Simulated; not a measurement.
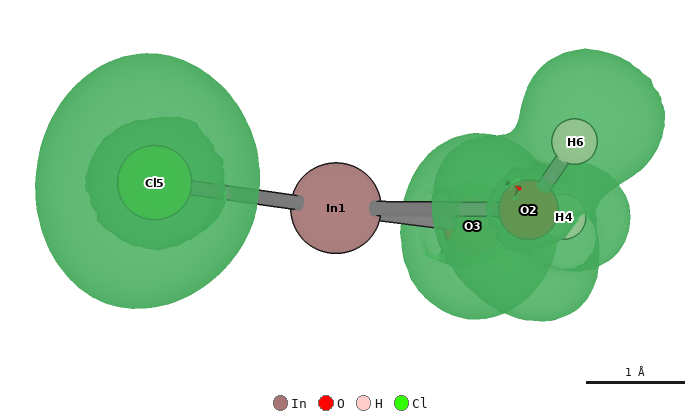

*ClH$_{2}$InO$_{2}$. Isosurface of the electron localisation function at 0.75 (green), seen from one side. Only the valence region is drawn (cores and ρ < 0.01 e/Å³ removed).*

Core potentials replace the inner electrons of In.

Computed with an electronic-structure code, RKS BHLYP/def2-SVP.

| atom | x (Å) | y (Å) | z (Å) |
| --- | --- | --- | --- |
| In | -0.9434 | 0.5742 | 0.5288 |
| O | 1.0356 | -0.5208 | -0.2585 |
| O | -1.5154 | -1.1450 | 0.0594 |
| H | 0.3420 | -1.2072 | -0.3702 |
| Cl | -0.4413 | 2.7494 | 1.1186 |
| H | 1.5225 | -0.4506 | -1.0783 |

> Where are the electrons localised?

The surface consists of one region wrapped around Cl (its valence shell), one region wrapped around O (its valence shell) and one joined region spread over several atoms (H, O), in which their bonds and any lone pairs are merged.

Values along some short contacts:
In–O (1.87 Å): the ELF peaks at about 0.70 in the valence shell of O, 0.6 Å from its nucleus, and drops to about 0.15 between the two atoms. In–Cl (2.31 Å): the ELF peaks at about 0.80 in the valence shell of Cl, 0.8 Å from its nucleus, and drops to about 0.15 between the two atoms.

Timing: the BHLYP/def2-SVP relaxation behind this (6 atoms in its input) took 18 s (wall time) on 2 threads of AMD EPYC 7R43 (Zen 3), with a peak memory of 0.19 GiB. The command was `dft run input.yaml --threads 2 --pin off --max-ram 3072MiB --backend cpu --events-out ev --progress --plain --runs-dir out`. The host was shared, so the time is rough. The program was a development build.
